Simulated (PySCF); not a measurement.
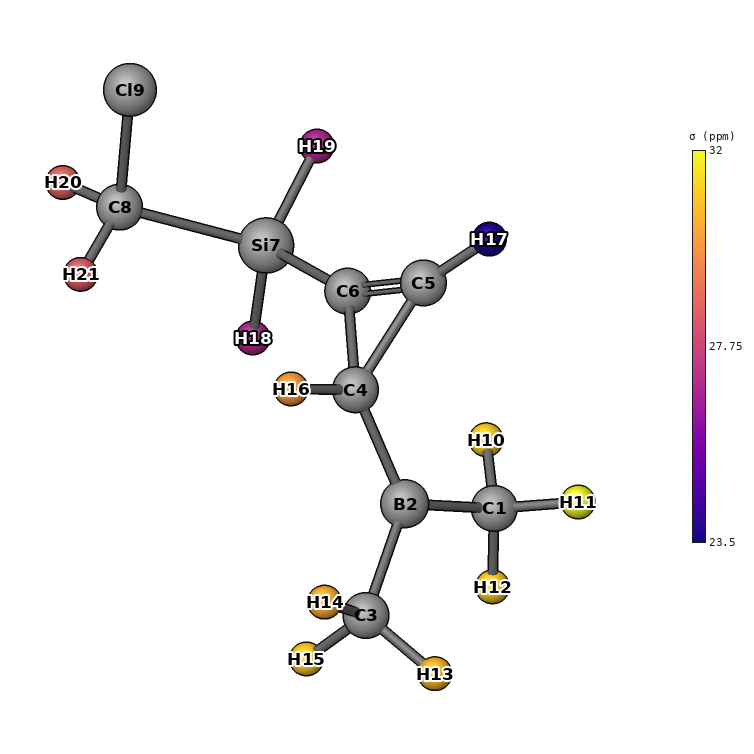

Atoms are coloured by their isotropic NMR shieldings (H only, the others grey). Computed geometry: GFN2-xTB optimisation. No frequency run is at hand to confirm it as a minimum. Properties computed with GIAO PBE0/pcSseg-1 NMR shielding, non-relativistic, gas phase (PySCF 2.14.0).

> Which H atom is the most shielded (lowest chemical shift)?

H11 (31.90 ppm).

> Which H atom is the least shielded (highest chemical shift)?

H17 (23.77 ppm).

> How wide is the range of H shifts?

8.13 ppm.

List the isotropic NMR shieldings of the H atoms.

| atom | σ (ppm) |
| --- | --- |
| H10 | 31.23 |
| H11 | 31.90 |
| H12 | 31.09 |
| H13 | 30.69 |
| H14 | 30.51 |
| H15 | 31.06 |
| H16 | 30.08 |
| H17 | 23.77 |
| H18 | 26.97 |
| H19 | 26.90 |
| H20 | 28.69 |
| H21 | 28.51 |

The geometry is semi-empirical. Around B, Si such bond lengths and angles can be off by a tenth of an ångström or more and by several degrees, and values that hang on the shape move with them.

The PBE0/pcSseg-1 NMR shielding run behind this (21 atoms in its input) took 93 s of wall time on one thread of Arm Neoverse N1, with a peak memory of 1.1 GiB. The host was shared with other jobs.
